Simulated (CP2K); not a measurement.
**CH5FOSi2 (SMILES F[SiH]1C[SiH2]O1): levels of theory compared**

Aim: a comparison of 3 runs (AM1, PDG, GFN2-xTB) of CH5FOSi2. 

Program for the calculation: CP2K 2026.2.

2 further runs of the same task are left out: 1 that didn't finish, 1 set aside as unsound or not needed.

## Step 1: The structure to begin with

The species is CH5FOSi2 (10 atoms), meant as a singlet with charge 0. SMILES: `F[SiH]1C[SiH2]O1`. Geometry: relaxed at GFN2-xTB.

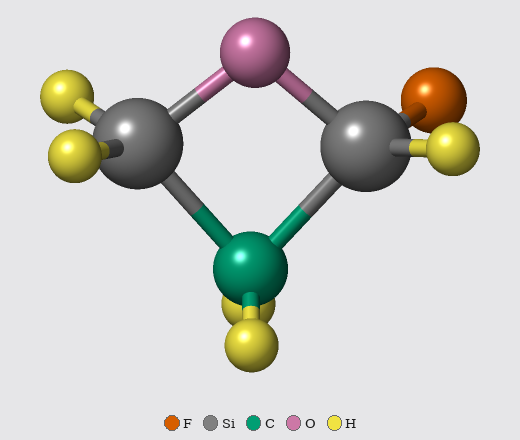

Viewed from a chosen angle; fluorine orange, silicon grey, carbon teal, oxygen pink, hydrogen yellow.

## Step 2: A single-point energy at AM1 (run 1)

Contents of qs.inp:

```
&GLOBAL
  PROJECT_NAME qs
  RUN_TYPE ENERGY
  PRINT_LEVEL MEDIUM
&END GLOBAL

&FORCE_EVAL
  METHOD Quickstep
  &DFT
    CHARGE 0
    MULTIPLICITY 1
    &QS
      METHOD AM1
      EPS_DEFAULT 1.0E-14
      &SE
        &COULOMB
          CUTOFF [angstrom] 50
          RC_RANGE [angstrom] 0
        &END COULOMB
        &EXCHANGE
          CUTOFF [angstrom] 50
          RC_RANGE [angstrom] 0
        &END EXCHANGE
      &END SE
    &END QS
    &POISSON
      PERIODIC NONE
      POISSON_SOLVER ANALYTIC
    &END POISSON
    &SCF
      SCF_GUESS ATOMIC
      EPS_SCF 1.0E-07
      MAX_SCF 80
      LEVEL_SHIFT 1
      MAX_DIIS 12
      &DIAGONALIZATION
        ALGORITHM STANDARD
      &END DIAGONALIZATION
      &MIXING
        METHOD DIRECT_P_MIXING
        ALPHA 0.4
      &END MIXING
    &END SCF
    # extra output
    &PRINT
      &MOMENTS
        PERIODIC F
        REFERENCE COM
        MAX_MOMENT 1
      &END MOMENTS
      &MO ON
        ENERGIES T
        OCCUPATION_NUMBERS T
        NDIGITS 6
        &EACH
          QS_SCF 0
        &END EACH
        ADD_LAST NUMERIC
      &END MO
      &HIRSHFELD OFF
      &END HIRSHFELD
    &END PRINT
  &END DFT
  &SUBSYS
    # vacuum box
    &CELL
      ABC [angstrom] 20.8 20.2 19.2
      PERIODIC NONE
    &END CELL
    &COORD
      F      8.023545    10.329465     9.963555
      Si     9.477075    10.938625    10.268545
      C     10.743895    10.618755     8.882215
      Si    11.512535     9.416265    10.170135
      O     10.297665     9.873885    11.223665
      H      9.289685    12.205795    10.928045
      H     10.349405    10.168715     7.976335
      H     11.358295    11.462615     8.586765
      H     12.776455     9.843425    10.748495
      H     11.381705     7.994205     9.897185
    &END COORD
  &END SUBSYS
&END FORCE_EVAL
```

On the command line:

```console
OMP_NUM_THREADS=1 cp2k.psmp qs.inp > qs.out
```

Log:

```text
CP2K| version string:                                       CP2K version 2026.2
[...]
 GLOBAL| Method name                                                        CP2K
[...]
 GLOBAL| Run type                                                         ENERGY
[...]
                             - Atoms:                                         10
[...]
                             - Spherical basis functions:                     25
[...]
 Number of electrons:                                                         30
[...]
     1 P_Mix/Diag. 0.40E+00    0.0     0.80725929       -37.1917609369 -3.72E+01
[...]
    52 DIIS/Diag.  0.73E-07    0.0     0.00000007       -43.0938145091 -1.56E-13
  *** SCF run converged in    52 steps ***
  Core-core repulsion energy [eV]:                           2106.12487639841675
  Core Hamiltonian energy [eV]:                             -1937.71152267232128
  Two-electron integral energy [eV]:                        -2682.11136435526123
  Electronic energy [eV]:                                   -3278.76720484995212
  Total energy [eV]:                                        -1172.64232845153538
  Atomic reference energy [eV]:                              1165.70112920286579
  Heat of formation [kcal/mol]:                              -160.06786996683246
[...]
 SE_DIPOLE| Moment [Debye]         -1.76807943      -1.03315622       1.69505271
 SE_DIPOLE| Derivative [a.u.]       0.00000000       0.00000000       0.00000000
 ENERGY| Total FORCE_EVAL ( QS ) energy [hartree]            -43.093814509143371
[...]
```

It took 0.32 s on 1 thread of Arm Neoverse V1, shared host.

## Step 3: The energy at PDG (run 2)

Contents of molecule.inp:

```
&GLOBAL
 PROJECT_NAME molecule
 RUN_TYPE ENERGY
 PRINT_LEVEL MEDIUM
&END GLOBAL

&FORCE_EVAL
 METHOD QS
 &DFT
  CHARGE 0
  MULTIPLICITY 1
  &QS
   METHOD PDG
   EPS_DEFAULT 1.0E-10
   &SE
    &COULOMB
     CUTOFF [angstrom] 50
     RC_RANGE [angstrom] 0
    &END COULOMB
    &EXCHANGE
     CUTOFF [angstrom] 50
     RC_RANGE [angstrom] 0
    &END EXCHANGE
   &END SE
  &END QS
  &POISSON
   PERIODIC NONE
   POISSON_SOLVER ANALYTIC
  &END POISSON
  &SCF
   SCF_GUESS ATOMIC
   EPS_SCF 1.0E-07
   MAX_SCF 100
   ADDED_MOS 2
   &DIAGONALIZATION
    ALGORITHM STANDARD
   &END DIAGONALIZATION
   &MIXING
    METHOD DIRECT_P_MIXING
    ALPHA 0.4
   &END MIXING
  &END SCF
  &PRINT
   &MOMENTS
    PERIODIC F
    REFERENCE COM
    MAX_MOMENT 1
   &END MOMENTS
   &MO ON
    ENERGIES T
    OCCUPATION_NUMBERS T
    NDIGITS 6
    &EACH
     QS_SCF 0
    &END EACH
    ADD_LAST NUMERIC
   &END MO
   &HIRSHFELD OFF
   &END HIRSHFELD
  &END PRINT
 &END DFT
 &SUBSYS
  &CELL
   ABC [angstrom] 20.8 20.2 19.2
   PERIODIC NONE
  &END CELL
  &COORD
   UNIT bohr
   F     -4.7195532     0.0836960     0.1871963
   Si    -1.9727796     1.2348415     0.7635438
   C      0.4211633     0.6303748    -1.8562402
   Si     1.8736823    -1.6420019     0.5775759
   O     -0.4220892    -0.7772255     2.5684591
   H     -2.3268954     3.6294458     2.0098182
   H     -0.3243148    -0.2200775    -3.5681053
   H      1.5822110     2.2250391    -2.4145598
   H      4.2621450    -0.8347865     1.6705179
   H      1.6264495    -4.3293059     0.0617751
  &END COORD
  &TOPOLOGY
   &CENTER_COORDINATES
   &END CENTER_COORDINATES
  &END TOPOLOGY
 &END SUBSYS
&END FORCE_EVAL
```

On the command line:

```console
OMP_NUM_THREADS=1 cp2k.psmp -i molecule.inp -o molecule.out
```

Log:

```text
CP2K| version string:                                       CP2K version 2026.2
[...]
 GLOBAL| Method name                                                        CP2K
[...]
 GLOBAL| Run type                                                         ENERGY
[...]
                             - Atoms:                                         10
[...]
                             - Spherical basis functions:                     25
[...]
 Number of electrons:                                                         30
[...]
     1 P_Mix/Diag. 0.40E+00    0.0     0.78615792       -34.1550942782 -3.42E+01
[...]
    21 DIIS/Diag.  0.42E-07    0.0     0.00000009       -39.8182569341 -3.55E-14
  *** SCF run converged in    21 steps ***
  Core-core repulsion energy [eV]:                           1886.07625915848644
  Core Hamiltonian energy [eV]:                             -1782.58269255385540
  Two-electron integral energy [eV]:                        -2374.00688107659334
  Electronic energy [eV]:                                   -2969.58613309215207
  Total energy [eV]:                                        -1083.50987393366563
  Atomic reference energy [eV]:                              1078.86458420286567
  Heat of formation [kcal/mol]:                              -107.12293451747057
[...]
 SE_DIPOLE| Moment [Debye]         -1.70557492      -0.92649270       1.26363691
 SE_DIPOLE| Derivative [a.u.]       0.00000000       0.00000000       0.00000000
 ENERGY| Total FORCE_EVAL ( QS ) energy [hartree]            -39.818256934132563
[...]
```

Wall time 0.28 s (1 thread of Arm Neoverse V1, shared host).

## Step 4: Energy and gradient at GFN2-xTB (run 3)

Contents of molecule.inp:

```
&FORCE_EVAL
 METHOD QS
 &DFT
  &QS
   METHOD XTB
   EPS_DEFAULT 1.0E-10
   &XTB
    GFN_TYPE TBLITE
    &TBLITE
     METHOD GFN2
    &END TBLITE
    CHECK_ATOMIC_CHARGES F
   &END XTB
  &END QS
  &POISSON
   PERIODIC NONE
   POISSON_SOLVER ANALYTIC
  &END POISSON
  &SCF
   SCF_GUESS ATOMIC
   EPS_SCF 1.0E-06
   MAX_SCF 150
   ADDED_MOS 2
   EPS_DIIS 0.5
   &DIAGONALIZATION
    ALGORITHM STANDARD
   &END DIAGONALIZATION
   &MIXING
    METHOD DIRECT_P_MIXING
    ALPHA 0.4
   &END MIXING
   &SMEAR ON
    METHOD FERMI_DIRAC
    ELECTRONIC_TEMPERATURE [K] 300
   &END SMEAR
  &END SCF
  &PRINT
   &MOMENTS
    PERIODIC F
    REFERENCE COM
    MAX_MOMENT 1
   &END MOMENTS
   &MO ON
    ENERGIES T
    OCCUPATION_NUMBERS T
    NDIGITS 6
    &EACH
     QS_SCF 0
    &END EACH
    ADD_LAST NUMERIC
   &END MO
   &HIRSHFELD OFF
   &END HIRSHFELD
  &END PRINT
 &END DFT
 &SUBSYS
  &CELL
   ABC 14.8 14.2 13.2
   PERIODIC NONE
  &END CELL
  &COORD
   F      5.023545     7.329465     6.963555
   Si     6.477075     7.938625     7.268545
   C      7.743895     7.618755     5.882215
   Si     8.512535     6.416265     7.170135
   O      7.297665     6.873885     8.223665
   H      6.289685     9.205795     7.928045
   H      7.349405     7.168715     4.976335
   H      8.358295     8.462615     5.586765
   H      9.776455     6.843425     7.748495
   H      8.381705     4.994205     6.897185
  &END COORD
 &END SUBSYS
 &PRINT
  &FORCES ON
  &END FORCES
 &END PRINT
&END FORCE_EVAL

&GLOBAL
 PROJECT molecule
 RUN_TYPE ENERGY_FORCE
 PRINT_LEVEL HIGH
&END GLOBAL
```

On the command line:

```console
OMP_NUM_THREADS=1 cp2k.psmp -i molecule.inp -o molecule.out
```

Log:

```text
CP2K| version string:                                       CP2K version 2026.2
[...]
 GLOBAL| Method name                                                        CP2K
[...]
 GLOBAL| Run type                                                   ENERGY_FORCE
[...]
                             - Atoms:                                         10
[...]
                             - Spherical basis functions:                     35
[...]
 Number of electrons:                                                         30
[...]
  *** SCF run converged in    19 steps ***
[...]
  Fermi energy:                                                -0.25015946190638
[...]
 TB_DIPOLE| Moment [Debye]          2.18101726       0.68884264      -1.28946467
 TB_DIPOLE| Derivative [a.u.]       0.00000000       0.00000000       0.00000000
[...]
 ENERGY| Total FORCE_EVAL ( QS ) energy [hartree]            -17.073222107707526
 FORCES| Atomic forces [hartree/bohr]
 FORCES|   Atom     x               y               z               |f|
 FORCES|      1  9.39325350E-05  1.04454533E-04  3.38131259E-05   1.44490131E-04
 FORCES|      2 -2.46959860E-04 -1.07540401E-04 -1.36680349E-04   3.02052360E-04
 FORCES|      3  9.88666911E-05 -2.44869365E-05  5.63174781E-05   1.16386816E-04
 FORCES|      4 -9.33159912E-06 -1.30158044E-04 -1.04529685E-04   1.67196442E-04
 FORCES|      5  5.27055378E-05 -1.55249551E-05  1.04717509E-04   1.18256732E-04
 FORCES|      6 -5.63096405E-06  2.40690270E-05  4.68368464E-05   5.29595695E-05
 FORCES|      7 -1.36482038E-05 -9.56779068E-06 -2.01033792E-05   2.61144010E-05
 FORCES|      8 -9.36600290E-06  7.98935433E-07 -3.02162363E-05   3.16446084E-05
 FORCES|      9  3.79621535E-05 -5.14033206E-06  2.82511848E-05   4.75991339E-05
 FORCES|     10  1.46971236E-06  1.63095964E-04  2.15935054E-05   1.64525782E-04
 FORCES| Sum    -2.07584058E-16 -2.91406439E-16  1.09307908E-16
 FORCES| Total atomic force                                       3.74108370E-16
 *** WARNING in force_env_methods.F:472 :: To print the stress tensor ***
 *** switch on the virial evaluation with the keyword: STRESS_TENSOR  ***
[...]
```

Run time: 0.38 s. Hardware: 1 thread of Arm Neoverse V1, shared host.

## Step 5: All runs side by side

```
run     level  iteration cap  level shift  energy (Eh)  dipole moment (D)  HOMO energy (eV)  LUMO energy (eV)  wall time
  1       AM1             80            1   -43.093815               2.66            -10.84              0.46     0.32 s
  2       PDG            100            –   -39.818257               2.32             -9.39              0.82     0.28 s
  3  GFN2-xTB            150            –   -17.073222               2.63            -10.84             -5.91     0.38 s
```

## Step 6: What came out

| quantity | value |
| --- | --- |
| run 3: total energy | -17.07322 Eh |
| run 3: dipole moment (from atomic charges alone) | 2.63 D |
| run 3: HOMO energy | -10.84 eV |
| run 3: LUMO energy | -5.91 eV |
| run 3: HOMO–LUMO gap | 4.93 eV |
| run 3: largest force on an atom | 0.016 eV/Å |

What this shows: The dipole moment (its size) runs from 2.32 D (PDG) to 2.66 D (AM1). Some of these are taken from atomic charges alone. Force-field and semi-empirical energies have zeros of their own, so their totals don't compare. All runs together took 0.98 s, the longest 0.38 s.
